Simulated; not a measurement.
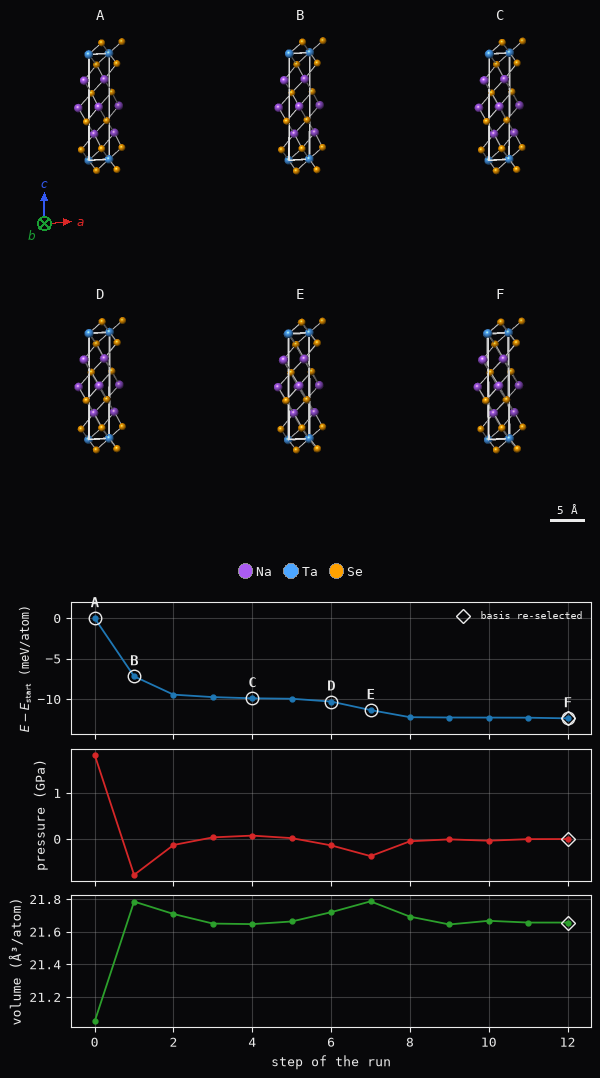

Frames of a relaxation of a crystal of Na₃TaSe₄ (built on the Mg3ZnO4-166 type type), marked on the history of the run. Style: ball-and-stick. Shown: the cell of the calculation, reduced to other axes, along the b axis. Lengths and directions refer to the drawn axes.

Case: shaken.

Computed with DFT, PBEsol, plane waves, PAW. Set-up: plane-wave cutoff 420 eV; k-point mesh 6 × 6 × 6; occupations fermi dirac; smearing width 0.05 eV; no spin polarisation; cell and atoms relaxed; force threshold 0.01 eV/Å; at most 120 steps.

What happens along the run?

Answer. The largest move relative to the cell is that of a Na atom, 0.083 Å in a general direction near −a. Largest moves by element: Na 0.083 Å, Ta 0.063 Å, Se 0.050 Å. The drawn cell changes as follows: a 3.494 → 3.485 Å (−0.3 %), b 3.510 → 3.485 Å (−0.7 %), c 15.929 → 15.909 Å (−0.1 %), α 84.1° → 86.2°, β 84.2° → 86.2°, γ 60.3° → 64.1°; the volume changes by +2.9 %. Near-neighbour distances that change, for instance: Se–Ta 2.514 → 2.626 Å, Se–Ta 2.552 → 2.626 Å, Na–Se 2.738 → 2.812 Å, Na–Se 2.773 → 2.844 Å. Among the angles between lasting bonds that change: Se–Ta–Se 96.3° → 90.4°, Na–Se–Na 105.5° → 99.7°, Se–Na–Se 107.4° → 101.6°. The space group (tolerance 0.01 Å) goes from P1 (No. 1) to C2/m (No. 12). Over 11 accepted moves (12 points after the start) the energy falls by 12.4 meV per atom. Largest force component: 0.59 eV/Å at the start, 0.00097 eV/Å at the end. Pressure: 1.84 GPa at the start and 0.00 GPa at the end. At 1 point the geometry stayed and the basis and grid were re-selected for the new cell (energy shift of 0.1 meV per atom at most each time). Energy changes below include the shifts from bases selected anew. From step 0 to 1: a Se atom moves most (0.07 Å), volume +3.5 %, energy −7.2 meV per atom. From step 1 to 4: a Se atom moves most (0.05 Å), volume −0.6 %, energy −2.7 meV per atom. From step 4 to 6: Na and Se atoms move most (0.02 Å), volume +0.3 %, energy −0.4 meV per atom. From step 6 to 7: a Na atom moves most (0.03 Å), volume +0.3 %, energy −1.0 meV per atom. From step 7 to 12: a Se atom moves most (0.03 Å), volume −0.6 %, energy −1.0 meV per atom.

| step | E − E(0), meV/atom | largest force component, eV/Å | pressure, GPa | volume, Å³/atom | note |
| --- | --- | --- | --- | --- | --- |
| 0 | 0.00 | 0.5914 | 1.84 | 21.051 |  |
| 1 | -7.18 | 0.4943 | -0.78 | 21.786 |  |
| 2 | -9.44 | 0.0983 | -0.13 | 21.710 |  |
| 3 | -9.74 | 0.0330 | 0.04 | 21.651 |  |
| 4 | -9.89 | 0.0351 | 0.07 | 21.647 |  |
| 5 | -9.94 | 0.0213 | 0.02 | 21.664 |  |
| 6 | -10.30 | 0.0701 | -0.14 | 21.720 |  |
| 7 | -11.34 | 0.1701 | -0.37 | 21.787 |  |
| 8 | -12.22 | 0.0061 | -0.05 | 21.693 |  |
| 9 | -12.26 | 0.0186 | -0.01 | 21.645 |  |
| 10 | -12.27 | 0.0115 | -0.04 | 21.668 |  |
| 11 | -12.29 | 0.0012 | 0.00 | 21.657 |  |
| 12 | -12.37 | 0.0010 | 0.00 | 21.657 | same geometry, new basis |

Timing: the PBEsol relaxation behind this (8 atoms in its input) took 6.4 min (wall time) on 4 threads of Arm Neoverse V1, with a peak memory of 1.1 GiB. The command was `dft run input.yaml --threads 4 --pin off --max-ram 4608MiB --backend cpu --events-out ev --progress --plain --runs-dir out`. The host was shared, so the time is rough. The program was a development build.
